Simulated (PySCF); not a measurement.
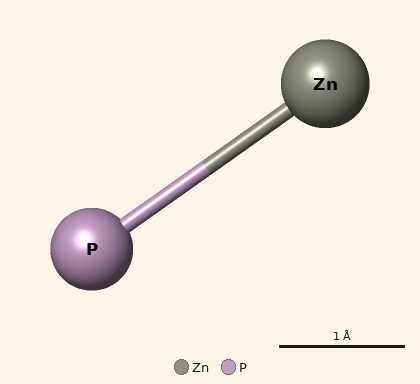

A diatomic species, drawn at its LDA/3-21G (UKS) bond length. State: neutral, quartet. Singly occupied orbitals: π↑↑ σ↑. Program: PySCF 2.14.0; non-relativistic.

Give the equilibrium distance, the harmonic wavenumber and the dissociation energy to ground-configuration atoms with BP86/3-21G (UKS); LDA/3-21G (UKS); M06/3-21G (UKS); r2SCAN/3-21G (UKS).

The species is ZnP.

```tsv
level	r_e (Å)	ω_e (cm⁻¹)	D_e (eV)
BP86/3-21G (UKS)	2.374	287	1.46
LDA/3-21G (UKS)	2.310	300	1.82
M06/3-21G (UKS)	2.419	263	1.16
r2SCAN/3-21G (UKS)	2.395	283	1.34
```
